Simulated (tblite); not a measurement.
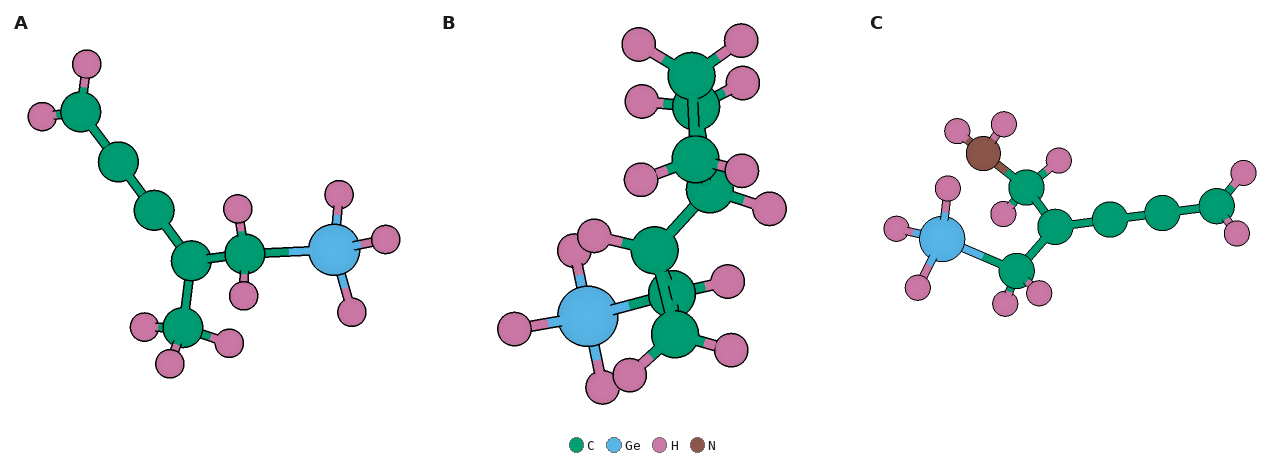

Simulated data, not a measurement (program: tblite).

> Which panel belongs to which SMILES?
(1) C=C=C=C(CN)[CH2][GeH3]
(2) [GeH3][C@@H]1C[C@H]1C1CCC1
(3) C=C=C=C(C)[CH2][GeH3]

A is (3), B is (2), C is (1).

Run times: 3 timed runs behind this (inputs of 17 to 22 atoms) needed 0.92 to 1.6 s of wall time each, on one thread of Arm Neoverse N1. The hosts were shared with other jobs, which can slow a run.
